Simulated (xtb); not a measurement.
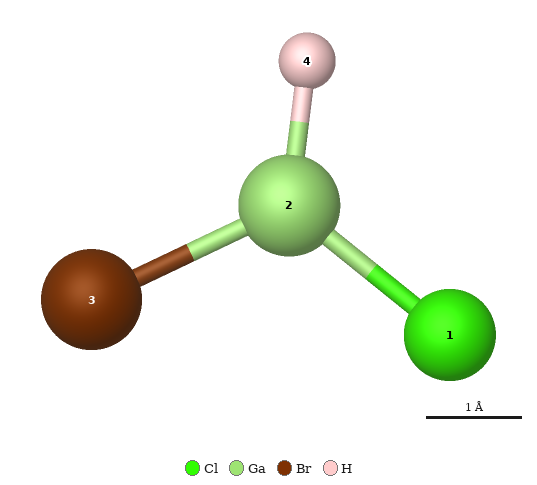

Figure 1. The structure as given in the input (ball-and-stick view, seen on its broad side; atoms are numbered from 1 in the order of the input). Sticks mark near contacts.

Geometry relaxation, with input and output: GaHBrCl (part 1 of 2)

GaHBrCl, SMILES [Cl][GaH][Br], computed with GFN1-xTB (xtb 6.7.1 later snapshot).

## What the program printed
```
* xtb version 6.7.1
   ID    Z sym.   atoms
    1   17 Cl     1
    2   31 Ga     2
    3   35 Br     3
    4    1 H      4

           -------------------------------------------------
          |                Calculation Setup                |
           -------------------------------------------------

          program call               : xtb -I detailed.inp --gfn 1 --opt normal --parallel 1 -- input.xyz
          coordinate file            : input.xyz
          omp threads                :                     1

           -------------------------------------------------
          |                 G F N 1 - x T B                 |
           -------------------------------------------------

      * Hamiltonian:
        H0-scaling (s, p, d)           1.850000    2.250000    2.000000
        zeta-weighting                 0.000000
      * Dispersion:
        s8                             2.400000
        a1                             0.630000
        a2                             5.000000
        s9                             0.000000
      * Repulsion:
        kExp                           1.500000
        rExp                           1.000000
      * Coulomb:
        alpha                          2.000000
        third order                    atomic
        anisotropic                    false
      * Halogen bond correction:
        rad-scale                      1.300000
        damping                        0.440000

          ...................................................
          :                      SETUP                      :
          :.................................................:
          :  # basis functions                  32          :
          :  # atomic orbitals                  29          :
          :  # shells                           11          :
          :  # electrons                        18          :
          :  # halogen bonds                     0          :
          :  max. iterations                   250          :
          :  Hamiltonian                  GFN1-xTB          :
          :  restarted?                      false          :
          :  GBSA solvation                  false          :
          :  PC potential                    false          :
          :  electronic temp.          300.0000000     K    :
          :  accuracy                    1.0000000          :
          :  -> integral cutoff          0.2500000E+02      :
          :  -> integral neglect         0.1000000E-07      :
          :  -> SCF convergence          0.1000000E-05 Eh   :
          :  -> wf. convergence          0.2000000E-04 e    :
          :  Broyden damping             0.4000000          :
          :  net charge                          0          :
          :  unpaired electrons                  0          :
          ...................................................

 iter      E             dE          RMSdq      gap      omega  full diag
   1    -10.0219694 -0.100220E+02  0.551E+00    4.32       0.0  T
   2    -10.0973206 -0.753512E-01  0.359E+00    5.51       1.0  T
   3    -10.1446144 -0.472939E-01  0.176E+00    5.74       1.0  T
   4    -10.1418751  0.273937E-02  0.611E-01    5.51       1.0  T
   5    -10.1433628 -0.148768E-02  0.428E-01    5.83       1.0  T
   6    -10.1447260 -0.136320E-02  0.813E-03    5.71       6.1  T
   7    -10.1447262 -0.276396E-06  0.713E-03    5.71       7.0  T
   8    -10.1447265 -0.283224E-06  0.926E-04    5.71      54.0  T
   9    -10.1447265 -0.347165E-08  0.189E-04    5.71     263.9  T
  10    -10.1447265 -0.227173E-09  0.173E-06    5.71   28971.1  T

   *** convergence criteria satisfied after 10 iterations ***

         #    Occupation            Energy/Eh            Energy/eV
      -------------------------------------------------------------
         1        2.0000           -0.9003699             -24.5003
       ...           ...                  ...                  ...
         3        2.0000           -0.5633903             -15.3306
         4        2.0000           -0.4862731             -13.2322
         5        2.0000           -0.4799434             -13.0599
         6        2.0000           -0.4753277             -12.9343
         7        2.0000           -0.4579220             -12.4607
         8        2.0000           -0.4552275             -12.3874
         9        2.0000           -0.4492795             -12.2255 (HOMO)
        10                         -0.2393820              -6.5139 (LUMO)
        11                         -0.1855976              -5.0504
        12                         -0.1131607              -3.0793
        13                         -0.1120340              -3.0486
        14                         -0.1084928              -2.9522
       ...                                ...                  ...
        29                          0.9125743              24.8324
      -------------------------------------------------------------
                  HL-Gap            0.2098975 Eh            5.7116 eV
             Fermi-level           -0.3443307 Eh           -9.3697 eV

 SCC (total)                   0 d,  0 h,  0 min,  0.005 sec
 SCC setup                      ...        0 min,  0.000 sec (  1.877%)
 Dispersion                     ...        0 min,  0.000 sec (  0.831%)
 classical contributions        ...        0 min,  0.000 sec (  0.184%)
 integral evaluation            ...        0 min,  0.001 sec ( 21.962%)
 iterations                     ...        0 min,  0.002 sec ( 42.375%)
 molecular gradient             ...        0 min,  0.001 sec ( 29.413%)
 printout                       ...        0 min,  0.000 sec (  2.970%)

         :::::::::::::::::::::::::::::::::::::::::::::::::::::
         ::                     SUMMARY                     ::
         :::::::::::::::::::::::::::::::::::::::::::::::::::::
         :: total energy             -10.121424846325 Eh    ::
         :: gradient norm              0.019929738308 Eh/a0 ::
         :: HOMO-LUMO gap              5.711602485430 eV    ::
         ::.................................................::
         :: SCC energy               -10.144726523233 Eh    ::
         :: -> electrostatic           0.003993586819 Eh    ::
         :: repulsion energy           0.024542587419 Eh    ::
         :: dispersion energy         -0.001240910511 Eh    ::
         :: halogen bond corr.         0.000000000000 Eh    ::
         :: add. restraining           0.000000000000 Eh    ::
         :: total charge              -0.000000000000 e     ::
         :::::::::::::::::::::::::::::::::::::::::::::::::::::

      -----------------------------------------------------------
     |                   =====================                   |
     |                        A N C O P T                        |
     |                   =====================                   |
     |               Approximate Normal Coordinate               |
     |                Rational Function Optimizer                |
      -----------------------------------------------------------

          ...................................................
          :                      SETUP                      :
          :.................................................:
          :   optimization level            normal          :
          :   max. optcycles                   200          :
          :   ANC micro-cycles                  20          :
          :   degrees of freedom                 6          :
          :.................................................:
          :   RF solver                   davidson          :
          :   write xtbopt.log                true          :
          :   linear?                        false          :
          :   energy convergence         0.5000000E-05 Eh   :
          :   grad. convergence          0.1000000E-02 Eh/α :
          :   maximum RF displ.          1.0000000          :
          :   Hlow (freq-cutoff)         0.1000000E-01      :
          :   Hmax (freq-cutoff)         5.0000000          :
          :   S6 in model hess.         20.0000000          :
          ...................................................

generating ANC from exact Hessian ...
Using Lindh-Hessian (1995)
 Shifting diagonal of input Hessian by    9.6939054460698695E-003
 Lowest  eigenvalues of input Hessian
    0.000000    0.000000    0.000000    0.000000    0.000000    0.000000
    0.010000    0.011938    0.015103    0.085217    0.192777    0.402600
 Highest eigenvalues
    0.010000    0.011938    0.015103    0.085217    0.192777    0.402600

........................................................................
.............................. CYCLE    1 ..............................
........................................................................

 iter      E             dE          RMSdq      gap      omega  full diag
   1    -10.1447265 -0.101447E+02  0.128E-06    5.71       0.0  T
   2    -10.1447265 -0.888178E-14  0.612E-07    5.71   81666.7  T
   3    -10.1447265  0.124345E-13  0.138E-07    5.71  100000.0  T
     SCC iter.                  ...        0 min,  0.001 sec
     gradient                   ...        0 min,  0.001 sec
 * total energy  :   -10.1214248 Eh     change       -0.8881784E-14 Eh
   gradient norm :     0.0199297 Eh/α   predicted     0.0000000E+00 (-100.00%)
   displ. norm   :     0.2311176 α      lambda       -0.2545001E-02
   maximum displ.:     0.1441418 α      in ANC's #2, #1, #5, ...

........................................................................
.............................. CYCLE    2 ..............................
........................................................................

 iter      E             dE          RMSdq      gap      omega  full diag
   1    -10.1445923 -0.101446E+02  0.257E-01    5.77       0.0  T
   2    -10.1449262 -0.333825E-03  0.158E-01    5.62       1.0  T
   3    -10.1450870 -0.160793E-03  0.231E-02    5.68       2.2  T
   4    -10.1450888 -0.182797E-05  0.804E-03    5.68       6.2  T
   5    -10.1450888 -0.238879E-07  0.125E-03    5.68      40.0  T
   6    -10.1450888 -0.845581E-09  0.197E-04    5.68     254.3  T
   7    -10.1450888 -0.304743E-09  0.164E-05    5.68    3058.0  T
     SCC iter.                  ...        0 min,  0.001 sec
     gradient                   ...        0 min,  0.001 sec
 * total energy  :   -10.1217303 Eh     change       -0.3054847E-03 Eh
   gradient norm :     0.0160347 Eh/α   predicted    -0.1340474E-02 ( 338.80%)
   displ. norm   :     0.1332466 α      lambda       -0.1222401E-02
   maximum displ.:     0.1104053 α      in ANC's #1, #4, #3, ...

........................................................................
.............................. CYCLE    3 ..............................
........................................................................

 iter      E             dE          RMSdq      gap      omega  full diag
   1    -10.1490212 -0.101490E+02  0.149E-01    5.88       0.0  T
   2    -10.1491187 -0.975357E-04  0.944E-02    5.96       1.0  T
   3    -10.1491671 -0.484065E-04  0.309E-02    5.93       1.6  T
   4    -10.1491673 -0.201737E-06  0.954E-03    5.93       5.2  T
   5    -10.1491673 -0.193527E-07  0.286E-04    5.93     175.0  T
   6    -10.1491673 -0.302714E-09  0.827E-05    5.93     604.3  T
   7    -10.1491673 -0.207976E-10  0.220E-05    5.93    2276.0  T
     SCC iter.                  ...        0 min,  0.001 sec
     gradient                   ...        0 min,  0.001 sec
 * total energy  :   -10.1221529 Eh     change       -0.4225823E-03 Eh
   gradient norm :     0.0068460 Eh/α   predicted    -0.6220507E-03 (  47.20%)
   displ. norm   :     0.0757604 α      lambda       -0.3428072E-03
   maximum displ.:     0.0521788 α      in ANC's #2, #4, #1, ...

........................................................................
.............................. CYCLE    4 ..............................
........................................................................

 iter      E             dE          RMSdq      gap      omega  full diag
   1    -10.1467365 -0.101467E+02  0.751E-02    5.81       0.0  T
   2    -10.1467417 -0.515544E-05  0.348E-02    5.80       1.4  T
   3    -10.1467418 -0.123881E-06  0.142E-02    5.81       3.5  T
   4    -10.1467422 -0.404123E-06  0.653E-03    5.80       7.7  T
   5    -10.1467423 -0.967153E-07  0.926E-05    5.80     539.7  T
   6    -10.1467423 -0.141398E-11  0.367E-05    5.80    1362.7  T
     SCC iter.                  ...        0 min,  0.001 sec
     gradient                   ...        0 min,  0.001 sec
 * total energy  :   -10.1222259 Eh     change       -0.7299414E-04 Eh
   gradient norm :     0.0042450 Eh/α   predicted    -0.1723884E-03 ( 136.17%)
   displ. norm   :     0.0321129 α      lambda       -0.8475973E-04
   maximum displ.:     0.0216081 α      in ANC's #2, #3, #5, ...

........................................................................
.............................. CYCLE    5 ..............................
........................................................................

 iter      E             dE          RMSdq      gap      omega  full diag
   1    -10.1474076 -0.101474E+02  0.287E-02    5.84       0.0  T
   2    -10.1474093 -0.172279E-05  0.135E-02    5.83       3.7  T
   3    -10.1474095 -0.210471E-06  0.698E-03    5.84       7.2  T
   4    -10.1474097 -0.193409E-06  0.277E-03    5.84      18.0  T
   5    -10.1474097 -0.124282E-08  0.909E-05    5.84     549.9  T
   6    -10.1474097 -0.178595E-10  0.146E-05    5.84    3430.4  T
     SCC iter.                  ...        0 min,  0.001 sec
     gradient                   ...        0 min,  0.001 sec
 * total energy  :   -10.1222674 Eh     change       -0.4152728E-04 Eh
   gradient norm :     0.0006084 Eh/α   predicted    -0.4242328E-04 (   2.16%)
   displ. norm   :     0.0190733 α      lambda       -0.3401478E-05
   maximum displ.:     0.0145668 α      in ANC's #1, #3, #4, ...

........................................................................
.............................. CYCLE    6 ..............................
........................................................................
```

The xtb run behind this (4 atoms in its input) took 0.06 s (wall time) on one thread of Arm Neoverse V1. Launch command: `xtb -I detailed.inp --gfn 1 --opt normal --parallel 1 -- input.xyz > out.txt`. The host was shared with other jobs.
